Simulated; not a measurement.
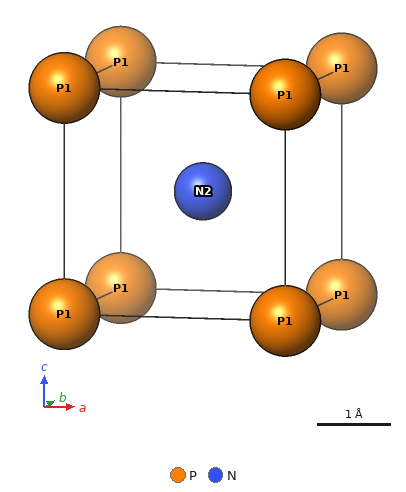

Figure 1. The structure as given in the input (ball-and-stick view of the cell of the calculation, seen slightly off an axis; atoms are numbered from 1 in the order of the input). An atom can appear more than once, as a periodic image.

## PN: a changed input and its effect

System: PN (Pm-3m, 2 atoms in the cell).
Method of run A: DFT PBE+D3(BJ), scalar-relativistic, plane waves, PAW, no spin polarisation.

The structure was made by a generator, so it may or may not be a known phase. Text and figures count atoms from 1; the logs count them from 0 in places.

The input, run A:
```yaml
crystal:
  lattice:
    - [3.15358864, 0.0, 0.0]
    - [0.0, 3.15358864, 0.0]
    - [0.0, 0.0, 3.15358864]
  atoms:
    - { symbol: P, position: [0.0, 0.0, 0.0] }
    - { symbol: "N", position: [0.5, 0.5, 0.5] }
basis:
  ecutwfc: 420
kpoints:
  mp_grid: { grid: [6, 6, 6] }
hamiltonian:
  xc: pbe
  dispersion: d3bj
scf:
  occupations: { method: gaussian, width: 0.1 }
  lower_state_search: "off"
output:
  forces: true
  stress: true
  eigenvalues: true
```

Launched with:
```bash
dft run input.yaml --threads 1 --pin off --max-ram 2560MiB --backend cpu --events-out ev --progress --plain --runs-dir out
```

Hardware: 1 thread of Arm Neoverse N1, 60 GiB of memory available, shared host.

Output, shortened to warnings, some set-up lines, iterations and results (run A):
```
WARN: dispersion: an atom stands within reach of a switch of its C6 between two reference coordination numbers of its element: through that C6 alone, e_disp changes by 0.025 eV or more while the distances to its neighbours run over a stretch of 0.05 Å that contains this geometry (sites counted from 0 in the run's list of atoms or, in a supercell that it derives, in that cell's: here a list of 2) …
Basis set: ecut = 420 eV, 619 PW (Γ), exchange–correlation on 48×48×48 points (8 copies of the dense FFT grid, shifted against one another)
Symmetry: 48 space group operations
k-points: 20 of 216
Initial density: superposition of atomic densities (neutral atoms: chi_scale 0, normalization atom), corrected by the library's trained network
[...]
SCF iter   1: F=—  HF=-1134.884003 eV  |F-HF|=—  |Δ(HF+E_count)|=         —  Δρ=9.80e-4  dr2=1.79e-4  ethr=1.77e-3  ⟨swp⟩=6.6  Hψ=1314  notcnv=0
SCF iter   2: F=—  HF=-1134.883648 eV  |F-HF|=—  |Δ(HF+E_count)|=   3.54e-4  Δρ=5.69e-4  dr2=6.25e-5  ethr=1.79e-6  ⟨swp⟩=3.1  Hψ=504  notcnv=0
SCF iter   3: F=—  HF=-1134.883768 eV  |F-HF|=—  |Δ(HF+E_count)|=   1.20e-4  Δρ=6.52e-5  dr2=1.20e-6  ethr=6.25e-7  ⟨swp⟩=2.3  Hψ=278  notcnv=0
SCF iter   4: F=-1134.883769 eV  HF=-1134.883769 eV  |F-HF|=9.84e-9  |Δ(HF+E_count)|=   3.63e-7  Δρ=9.41e-6  dr2=2.36e-8  ethr=1.20e-8  ⟨swp⟩=2.3  Hψ=271  notcnv=0
SCF iter   5: F=-1134.883769 eV  HF=-1134.883769 eV  |F-HF|=1.19e-9  |Δ(HF+E_count)|=   2.47e-8  Δρ=1.92e-6  dr2=4.97e-10  ethr=2.36e-10  ⟨swp⟩=2.6  Hψ=286  notcnv=0
SCF iter   6: F=-1134.883769 eV  HF=-1134.883769 eV  |F-HF|=2.36e-11  |Δ(HF+E_count)|=   1.41e-9  Δρ=2.88e-7  dr2=3.32e-11  ethr=4.97e-12  ⟨swp⟩=3.3  Hψ=898  notcnv=0
SCF 1 converged in 6 iterations: F = -1134.883769 eV  dr2 = 3.32e-11
SCF converged after 6 iterations
Free energy (F): -1134.883769 eV
Harris-Foulkes:  -1134.883769 eV  (|F-HF|=2.36e-11)
Internal energy: -1134.875574 eV  (E = F + TS)
E sigma→0 (E₀):  -1134.879671 eV
Entropy (-TS):   -0.008195 eV (-4.098 meV/atom)
Fermi energy:    5.176325 eV
--- Per-component energies (eV) ---
  E_band       = -4.719296
  E_kinetic    = 178.245704
  E_local      = -226.533171  (includes V_loc(G=0)·N_el)
  E_nonlocal   = 80.056658
  E_hartree    = 57.132431
  E_xc         = -113.594934
  E_vxc        = -126.644195  (∫ρ·V_xc dr)
  E_paw        = -694.273035  (= ΣΔE_a)
  E_vpaw       = -24.109298  (= ΣTr[D̂ρ^β])
  E_aug_tail   = 0.000082  (compensation charges beyond the density's cutoff)
  E_ewald      = -415.428877
  E_disp       = -0.480430  (pairwise vdW)
  E_smearing   = -0.008195  (= −TS)
  E_closure    = 0.000000  (closes the sum)
  Σ components = -1134.883769   (vs F -1134.883769, Δ=0.00e0)
--- Forces (eV/Å), atoms counted from 1 ---
  atom   1  P     -0.00000000     0.00000000     0.00000000
  atom   2  N      0.00000000     0.00000000     0.00000000
  max |Σ_I F_I| component: 1.84e-30 eV/Å
--- Stress (GPa, compression-positive) ---
      -25.559381       0.000000       0.000000
       -0.000000     -25.559381       0.000000
       -0.000000       0.000000     -25.559381
  P = ⅓ Tr σ = -25.5594 GPa (-255.594 kbar)
```

For run B the input was changed thus:
```diff
-    - { symbol: "N", position: [0.5, 0.5, 0.5] }
+    - { symbol: "N", position: [0.5, 0.5, 0.5], spin: 1.0 }
+  populations: true
+magnetization:
+  spin_polarized: true
```

Predict how the results change.

With the same functional and potentials, run B lies 6.6 meV per atom lower. The pressure goes from −25.56 to −24.73 GPa. With spin allowed, the absolute moment of the cell comes to 0.71 μB. Exchange favours parallel spins in the open shell, so the polarised state lies below the unpolarised one. The SCF takes 14 iterations against 6.

Output, shortened to warnings, some set-up lines, iterations and results (run B):
```
WARN: dispersion: an atom stands within reach of a switch of its C6 between two reference coordination numbers of its element: through that C6 alone, e_disp changes by 0.025 eV or more while the distances to its neighbours run over a stretch of 0.05 Å that contains this geometry (sites counted from 0 in the run's list of atoms or, in a supercell that it derives, in that cell's: here a list of 2) …
Basis set: ecut = 420 eV, 619 PW (Γ), exchange–correlation on 48×48×48 points (8 copies of the dense FFT grid, shifted against one another)
Symmetry: 48 space group operations
k-points: 20 of 216
[...]
SCF iter   1: F=—  HF=-1134.959380 eV  |F-HF|=—  |Δ(HF+E_count)|=         —  Δρ=2.72e-2 (↑1.95e-2 ↓2.72e-2)  dr2=7.84e-1  dr2_m=7.76e-2  M=0.351 μB ∫|m|=0.789 μB  β_m=0.30  …
SCF iter   2: F=—  HF=-1134.962279 eV  |F-HF|=—  |Δ(HF+E_count)|=   2.90e-3  Δρ=2.79e-2 (↑2.79e-2 ↓1.77e-2)  dr2=7.07e-1  dr2_m=1.77e-2  M=0.489 μB ∫|m|=0.869 μB  β_m=0.30  …
SCF iter   3: F=—  HF=-1134.884147 eV  |F-HF|=—  |Δ(HF+E_count)|=   7.81e-2  Δρ=1.20e-2 (↑1.20e-2 ↓9.65e-3)  dr2=5.48e-2  dr2_m=2.55e-2  M=0.341 μB ∫|m|=0.817 μB  β_m=0.30  …
SCF iter   4: F=—  HF=-1134.885401 eV  |F-HF|=—  |Δ(HF+E_count)|=   1.25e-3  Δρ=6.75e-3 (↑6.75e-3 ↓6.23e-3)  dr2=3.22e-3  dr2_m=1.16e-2  M=0.339 μB ∫|m|=0.824 μB  β_m=1.00  …
SCF iter   5: F=—  HF=-1134.896429 eV  |F-HF|=—  |Δ(HF+E_count)|=   1.10e-2  Δρ=1.82e-3 (↑9.42e-4 ↓1.82e-3)  dr2=1.29e-3  dr2_m=3.98e-4  M=0.321 μB ∫|m|=0.800 μB  β_m=0.30  …
[... 5 lines ...]
SCF iter  11: F=—  HF=-1134.897024 eV  |F-HF|=—  |Δ(HF+E_count)|=   2.52e-4  Δρ=8.48e-5 (↑8.01e-5 ↓8.48e-5)  dr2=1.00e-6  dr2_m=1.68e-6  M=0.310 μB ∫|m|=0.720 μB  β_m=0.71  …
SCF iter  12: F=—  HF=-1134.897028 eV  |F-HF|=—  |Δ(HF+E_count)|=   3.55e-6  Δρ=1.74e-5 (↑1.74e-5 ↓1.24e-5)  dr2=1.03e-7  dr2_m=4.97e-8  M=0.309 μB ∫|m|=0.715 μB  β_m=0.78  …
SCF iter  13: F=-1134.897028 eV  HF=-1134.897028 eV  |F-HF|=3.01e-9  |Δ(HF+E_count)|=   1.31e-7  Δρ=2.55e-6 (↑2.55e-6 ↓2.20e-6)  dr2=1.17e-9  dr2_m=1.40e-9  M=0.309 μB …
SCF iter  14: F=-1134.897028 eV  HF=-1134.897028 eV  |F-HF|=1.67e-10  |Δ(HF+E_count)|=   4.32e-9  Δρ=8.11e-7 (↑4.93e-7 ↓8.11e-7)  dr2=8.98e-11  dr2_m=1.18e-10  M=0.309 μB …
SCF 1 converged in 14 iterations: F = -1134.897028 eV  dr2 = 8.98e-11
SCF converged after 14 iterations
Magnetization: 0.3090 μB (5.1545 up, 4.8455 down)
Absolute magnetization: 0.7142 μB (∫|ρ↑−ρ↓|, with the PAW one-centre terms)
Spin contamination: 0.0559 ħ² per cell (⟨S²⟩ above its minimum at these occupations)
Per-site moments (μB) at R_I (Å): [(-0.149315272849157, 1.1265737485719827), (0.498539952506011, 1.1265737485719827)]
Free energy (F): -1134.897028 eV
Harris-Foulkes:  -1134.897028 eV  (|F-HF|=1.67e-10)
Internal energy: -1134.894240 eV  (E = F + TS)
E sigma→0 (E₀):  -1134.895634 eV
Entropy (-TS):   -0.002788 eV (-1.394 meV/atom)
Fermi energy:    5.183735 eV
--- Per-component energies (eV) ---
  E_band       = -4.760151
  E_kinetic    = 178.490503
  E_local      = -226.760422  (includes V_loc(G=0)·N_el)
  E_nonlocal   = 80.159580
  E_hartree    = 57.164519
  E_xc         = -113.702732
  E_vxc        = -126.782135  (∫ρ·V_xc dr)
  E_paw        = -694.336462  (= ΣΔE_a)
  E_vpaw       = -24.196719  (= ΣTr[D̂ρ^β])
  E_aug_tail   = 0.000082  (compensation charges beyond the density's cutoff)
  E_ewald      = -415.428877
  E_disp       = -0.480430  (pairwise vdW)
  E_smearing   = -0.002788  (= −TS)
  E_closure    = 0.000000  (closes the sum)
  Σ components = -1134.897028   (vs F -1134.897028, Δ=0.00e0)
--- Forces (eV/Å), atoms counted from 1 ---
  atom   1  P     -0.00000000     0.00000000    -0.00000000
  atom   2  N      0.00000000    -0.00000000     0.00000000
  max |Σ_I F_I| component: 3.96e-30 eV/Å
--- Stress (GPa, compression-positive) ---
      -24.734526      -0.000000       0.000000
        0.000000     -24.734526       0.000000
        0.000000       0.000000     -24.734526
  P = ⅓ Tr σ = -24.7345 GPa (-247.345 kbar)
--- Löwdin populations: 2 sites ---
  site symbol       q [e]    m [muB]
     0      P      4.4647    -0.2274
     1      N      5.4692     0.5406
  spilling = 0.006613 (of n_electrons = 10.000000)
```

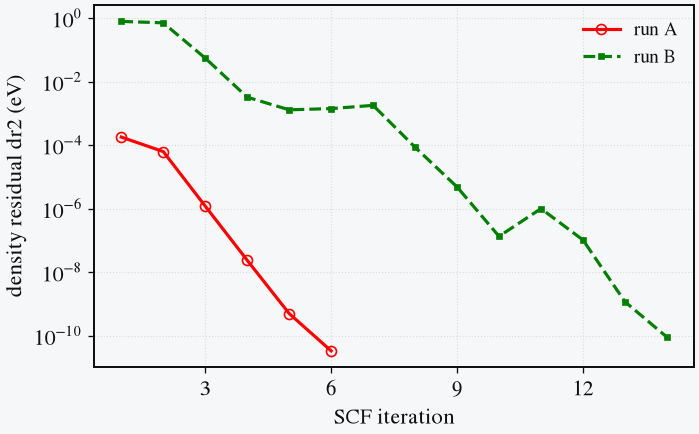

Figure 2. Convergence of the two runs: density residual dr2 against the SCF iteration. Run A takes 6 iterations in all, and run B takes 14.

The two runs side by side:

```tsv
quantity	run A	run B
outcome	converged	converged
free energy per atom (eV)	−567.4419	−567.4485
energy per atom, smearing taken to zero (eV)	−567.4398	−567.4478
gap on the mesh (eV)	0.00	0.00
pressure (GPa)	−25.56	−24.73
largest force (eV/Å)	0.000	0.000
SCF iterations	6	14
irreducible k-points	20	20
plane waves at Γ	619	619
net moment of the cell (μB)	–	0.31
absolute moment of the cell (μB)	–	0.71
wall time (shared host)	1.2 s	3.2 s
```

For run A: The cell is under a tension of 26 GPa at this level, so it is not at its equilibrium volume. For run B: The cell is under a tension of 25 GPa at this level, so it is not at its equilibrium volume.
